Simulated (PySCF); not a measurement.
**Run report: C$_{4}$H$_{5}$AlS, NMR shielding calculation**

C$_{4}$H$_{5}$AlS, computed with GIAO PBE0/pcSseg-1 NMR shielding, non-relativistic, gas phase (PySCF 2.14.0).

The geometry comes from this level: GFN2-xTB, MD frame at 250 fs, 300 K. It belongs to a series of runs on one base structure; here: MD frame at 250 fs, 300 K. Figures and captions count atoms from 1; the log counts them from 0 in places.

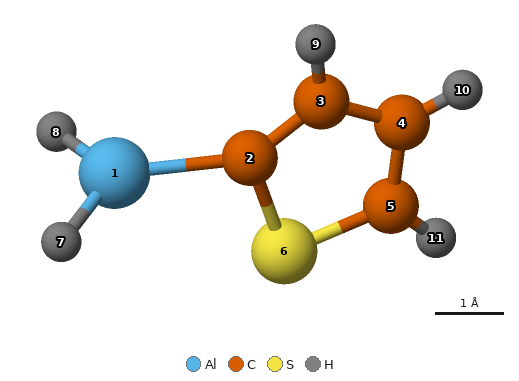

**Figure 1.** The structure as given in the input (ball-and-stick view, seen at a tilt; atoms are numbered from 1 in the order of the input). Sticks mark near contacts. Bond lengths as drawn: Al–C 2.03 Å, Al–H 1.52 to 1.57 Å, C–C 1.36 to 1.42 Å, C–H 1.03 to 1.08 Å and C–S 1.73 to 1.85 Å.

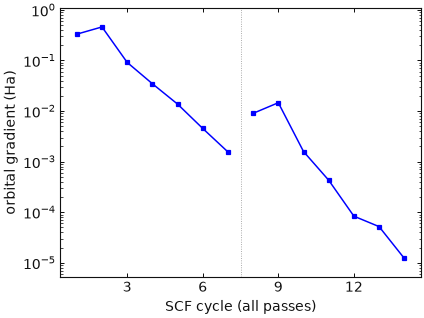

**Figure 2.** Convergence of the self-consistent field: orbital gradient against the SCF cycle. The dotted line marks the change from a coarse to the final integration grid. The first 7 cycles use a coarse grid, the final grid takes over at cycle 8, and the field converges after 14 cycles in all.

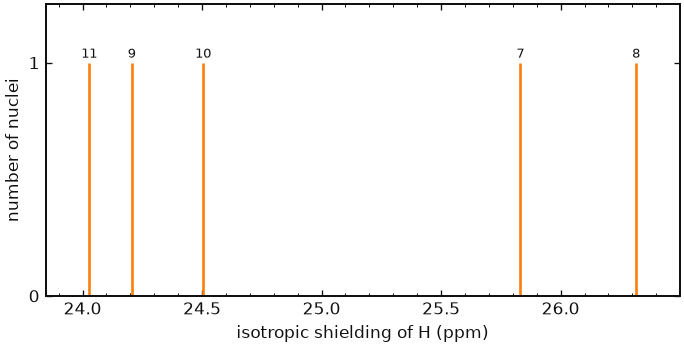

**Figure 3.** Isotropic shieldings of the hydrogen nuclei in this fixed geometry, labelled by atom number; shielding grows to the right, so chemical shift grows to the left. The least shielded is H11 (24.0 ppm), the most shielded H8 (26.3 ppm).

The input and output of the run follow.

## The input
```
{"job": {"kind": "nmr", "xc": "PBE0", "basis": "pcSseg-1", "pop": false}, "charge": 0, "multiplicity": 1}
Al     2.210900    -0.969700    -0.294300
C      0.308000    -0.597200     0.311600
C     -0.893800    -1.090300     0.719400
C     -2.096800    -0.452900     0.330700
C     -1.768100     0.674900    -0.430300
S     -0.075500     0.862900    -0.750900
H      3.460500    -0.200700     0.260000
H      2.553500    -1.831600    -1.493000
H     -0.874400    -1.917800     1.407500
H     -3.039800    -0.654900     0.696900
H     -2.429900     1.315700    -0.927200
```

The first line tells a small driver script what to run in PySCF; the rest is the geometry in Å.

Run as:
```bash
OMP_NUM_THREADS=1 python <driver script> task.json out
```

## The program's output
```
coarse grid: 10696 points
cycle   1  E = -795.4422884137  dE =  7.385e-01  |g| = 3.318e-01  |ddm| = 3.301e+00
cycle   2  E = -795.4129984050  dE =  2.929e-02  |g| = 4.608e-01  |ddm| = 8.486e-01
cycle   3  E = -795.4714185857  dE = -5.842e-02  |g| = 9.168e-02  |ddm| = 5.899e-01
cycle   4  E = -795.4737527775  dE = -2.334e-03  |g| = 3.475e-02  |ddm| = 1.415e-01
cycle   5  E = -795.4740365702  dE = -2.838e-04  |g| = 1.374e-02  |ddm| = 4.526e-02
cycle   6  E = -795.4740828202  dE = -4.625e-05  |g| = 4.533e-03  |ddm| = 1.691e-02
cycle   7  E = -795.4740878178  dE = -4.998e-06  |g| = 1.556e-03  |ddm| = 5.793e-03
final grid: 95328 points
cycle   8  E = -795.5118224826  dE = -1.001e-05  |g| = 9.021e-03  |ddm| = 2.568e-02
cycle   9  E = -795.5117846028  dE =  3.788e-05  |g| = 1.463e-02  |ddm| = 2.300e-02
cycle  10  E = -795.5118433586  dE = -5.876e-05  |g| = 1.587e-03  |ddm| = 1.594e-02
cycle  11  E = -795.5118440432  dE = -6.845e-07  |g| = 4.297e-04  |ddm| = 1.831e-03
cycle  12  E = -795.5118440937  dE = -5.056e-08  |g| = 8.364e-05  |ddm| = 5.389e-04
cycle  13  E = -795.5118440950  dE = -1.254e-09  |g| = 5.195e-05  |ddm| = 1.445e-04
cycle  14  E = -795.5118440957  dE = -6.985e-10  |g| = 1.227e-05  |ddm| = 5.484e-05
converged SCF energy = -795.5118440957

GIAO shielding tensors (ppm)
atom      isotropic    diamagn.    paramagn.     s11        s22        s33       span
  0 Al     311.434     793.748    -482.314    214.603    321.467    398.232    183.629
  1 C       23.532     258.782    -235.250    -36.147    -17.488    124.231    160.378
  2 C       45.930     251.639    -205.710    -41.448     30.591    148.646    190.094
  3 C       50.476     254.639    -204.163    -38.137     44.548    145.016    183.154
  4 C       31.741     258.675    -226.934    -62.865     15.251    142.837    205.702
  5 S      209.298    1057.876    -848.578    -27.994    238.971    416.916    444.910
  6 H       25.832      28.124      -2.292     23.253     24.411     29.832      6.579
  7 H       26.316      28.494      -2.178     23.893     24.366     30.688      6.795
  8 H       24.206      30.103      -5.898     20.505     24.251     27.861      7.356
  9 H       24.505      31.904      -7.400     22.274     23.793     27.446      5.172
 10 H       24.028      31.379      -7.351     21.620     23.209     27.256      5.636
```

## Summary

- outcome: converged
- total energy: −795.511844 hartree
- HOMO: −6.88 eV
- LUMO: −1.71 eV
- dipole moment: 1.38 D
- isotropic shielding, Al: 311.4 ppm
- isotropic shielding, C: 23.5 to 50.5 ppm
- isotropic shielding, S: 209.3 ppm
- isotropic shielding, H: 24.0 to 26.3 ppm
- hardware: 1 CPU thread, shared host
- wall time: 32 s
- peak memory: 0.66 GiB

Hardware: one thread of Intel Xeon at 2.5 GHz. The machine was shared with other jobs.
